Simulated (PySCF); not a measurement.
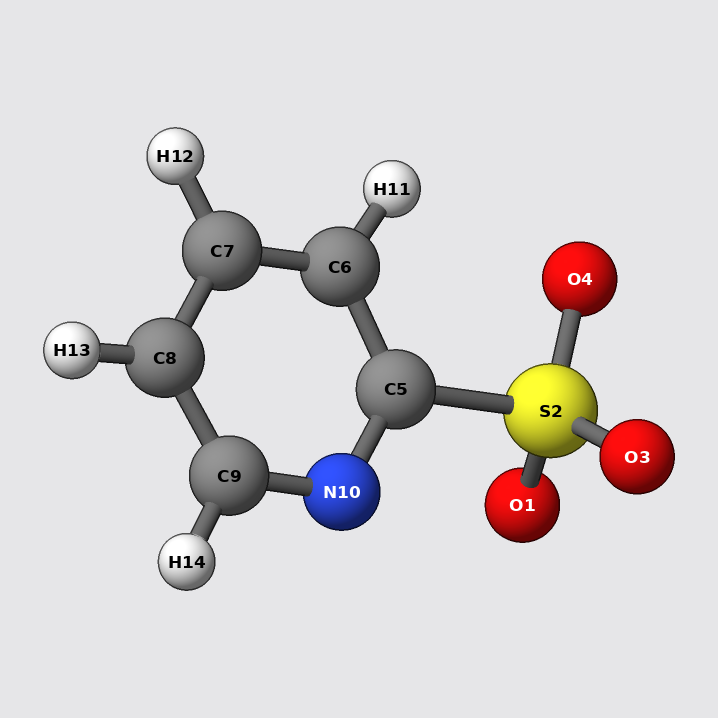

Charge −1, singlet. Computed geometry: PBE0-D3(BJ)/def2-SVP optimisation. No frequency run is at hand to confirm it as a minimum. Method: GIAO WP04/pcSseg-1 NMR shielding, non-relativistic, gas phase (PySCF 2.14.0). Principal shieldings σ11 ≤ σ22 ≤ σ33, span Ω = σ33 − σ11, skew κ = 3(σiso − σ22)/Ω.

Give the shielding tensors of the S atoms.

```csv
atom,σ11,σ22,σ33,σiso,Ω,κ
S2,−7.0,220.7,240.4,151.4,247.4,−0.84
```

Shieldings and span in ppm.

Run time: the WP04/pcSseg-1 NMR shielding run behind this (14 atoms in its input) took 22 s of wall time on one thread (processor not recorded).
